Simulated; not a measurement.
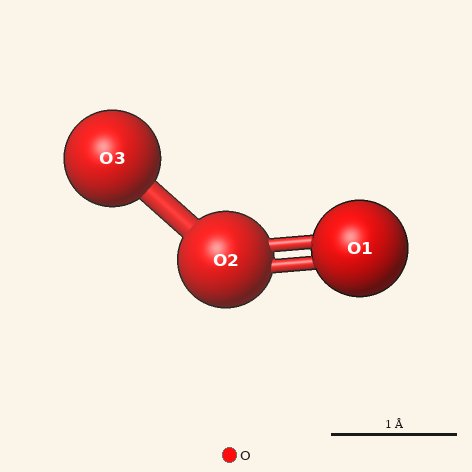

(Drawn from a calculation with the program.)

Orthographic view. Depth is shown by fading: the farther an atom, the more it takes the colour of the background. Geometry: atoms displaced at random (about 0.1 Å) from a stationary point of GFN2-xTB.

Write a MOL file (V2000) with the atoms in numerical order, bonds sorted by atom number with the orders drawn, and coordinates in the frame of the picture: x right, y up, z towards the viewer, origin at the mean position.

```
O3
                    3D

  3  2  0  0  0  0  0  0  0  0999 V2000
    1.0200   -0.2100    0.1500 O   0  0  0  0  0  0  0  0  0  0  0  0
   -0.0500   -0.3000   -0.0800 O   0  0  0  0  0  0  0  0  0  0  0  0
   -0.9600    0.5100   -0.0600 O   0  0  0  0  0  0  0  0  0  0  0  0
  1  2  2  0
  2  3  1  0
M  CHG  2   2   1   3  -1
M  END
```

Run time: the CCSD(T)/def2-TZVPP run behind this (3 atoms in its input) needed 8 s (wall time) on 4 threads (processor not recorded). The program was a development build.
